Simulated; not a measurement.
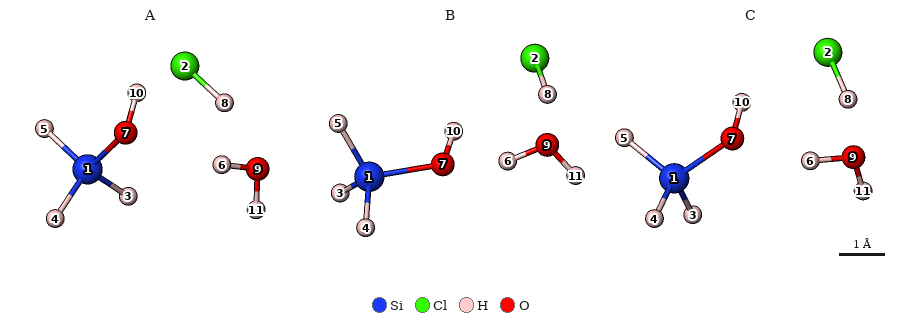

3 geometries from one relaxation of SiH₇O₂Cl, in shuffled order. A ball-and-stick model, seen at a tilt.

The run was meant to prepare an end point of a later path (reaction) calculation, from a guessed geometry; whether the relaxed structure still is that end point isn't judged here.

The calculation used an electronic-structure code, RKS PBE0/6-31G*. (no spin polarisation; force threshold 0.03 eV/Å; at most 50 steps)

> Order the frames from highest to lowest energy.

A, C, B. They are steps 0, 9, 27, at +0.374 eV, +0.030 eV relative to the last. The energy falls by 0.374 eV in 27 geometry steps. The largest force component goes from 0.99 to 0.01 eV/Å. The forces were under the threshold at step 18 (counted from 0), but the run went on from there. The largest move after the best rigid fit is that of H3, 1.98 Å. By element the largest moves are H 1.98 Å, O 1.63 Å, Cl 1.17 Å, Si 0.44 Å. Among the contacts that change: Si1–O7 1.727 → 1.676 Å, Cl2–H8 1.314 → 1.358 Å, H6–O9 0.971 → 0.984 Å, O7–H10 0.968 → 0.973 Å. Among the angles between lasting bonds that change: Si1–O7–H10 110.4° → 116.4°.

Time and hardware: the PBE0/6-31G* relaxation behind this (11 atoms in its input) took 69 s of wall time on 2 threads of Arm Neoverse V1, with a peak memory of 0.17 GiB. Command: `dft run input.yaml --threads 2 --pin off --max-ram 3072MiB --backend cpu --events-out ev --progress --plain --runs-dir out`. The host was shared with other jobs. The program was a development build.
